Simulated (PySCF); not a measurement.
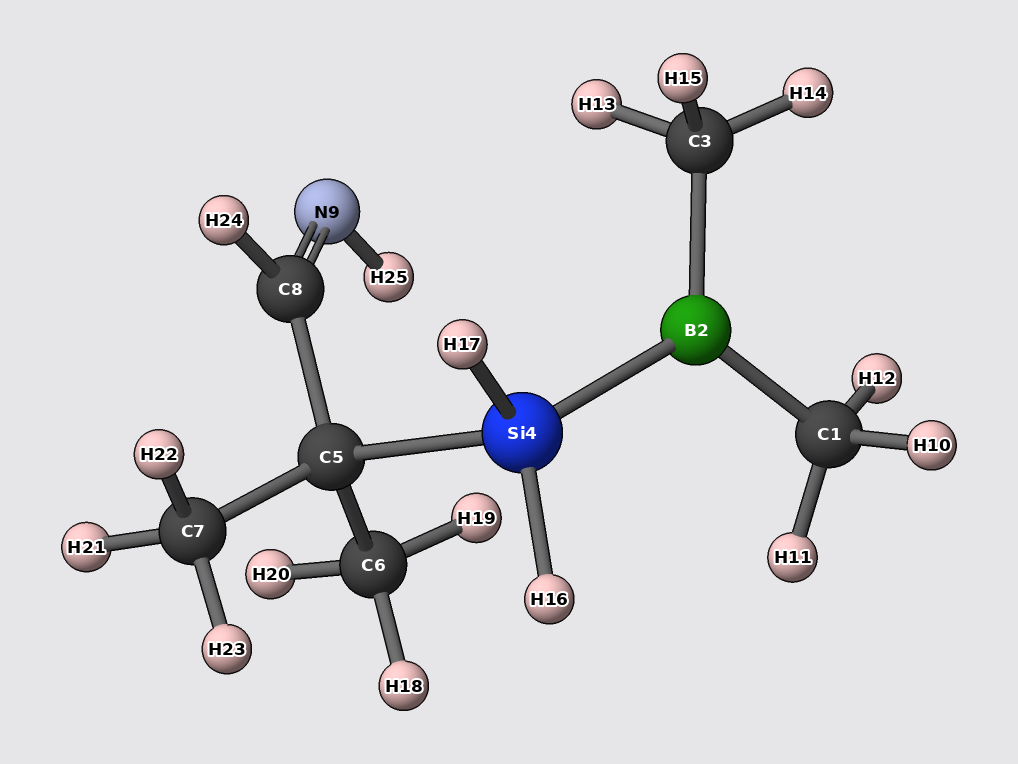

The questions are on isotropic NMR shieldings of the C atoms. The computed structure is the end point of a GFN2-xTB optimisation. No frequency run is at hand to confirm it as a minimum. Level of theory: GIAO PBE0/pcSseg-1 NMR shielding, non-relativistic, gas phase (PySCF 2.14.0).

List the isotropic NMR shieldings of the C atoms.

```csv
atom,σ (ppm)
C1,160.9
C3,158.8
C5,145.8
C6,165.4
C7,159.0
C8,2.7
```

The geometry is semi-empirical. Around B, Si such bond lengths and angles can be off by a tenth of an ångström or more and by several degrees, and values that hang on the shape move with them.

Run time: the PBE0/pcSseg-1 NMR shielding run behind this (25 atoms in its input) took 2.1 min on one thread of Arm Neoverse N1, with a peak memory of 1.1 GiB. The host was shared with other jobs, which can slow a run.
